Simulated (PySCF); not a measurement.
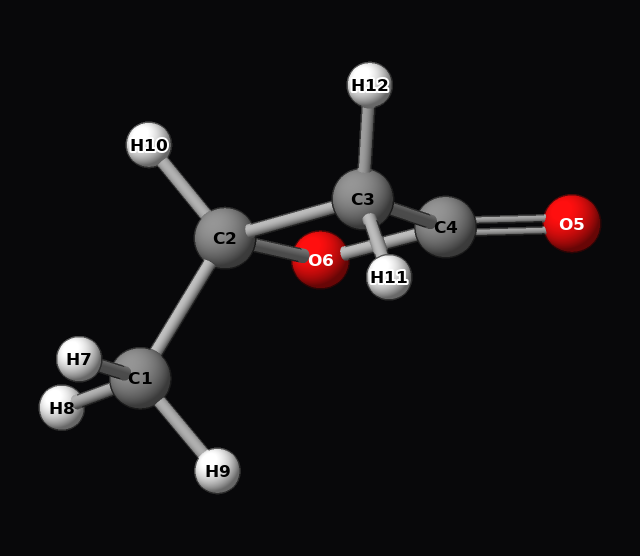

The questions are on isotropic NMR shieldings of the C atoms. The geometry was computed by an optimisation with GFN2-xTB. No frequency run is at hand to confirm it as a minimum. Properties computed with GIAO PBE0/pcSseg-1 NMR shielding, non-relativistic, gas phase (PySCF 2.14.0).

Which C atom is the most shielded (lowest chemical shift)?

C1 (163.7 ppm).

Which C atom is the least shielded (highest chemical shift)?

C4 (16.4 ppm).

How wide is the range of C shifts?

147.3 ppm.

Give the isotropic NMR shieldings of the C atoms atom by atom.

| atom | σ (ppm) |
| --- | --- |
| C1 | 163.7 |
| C2 | 119.3 |
| C3 | 139.2 |
| C4 | 16.4 |

Cost: the PBE0/pcSseg-1 NMR shielding run behind this (12 atoms in its input) took 16 s on one thread (processor not recorded).
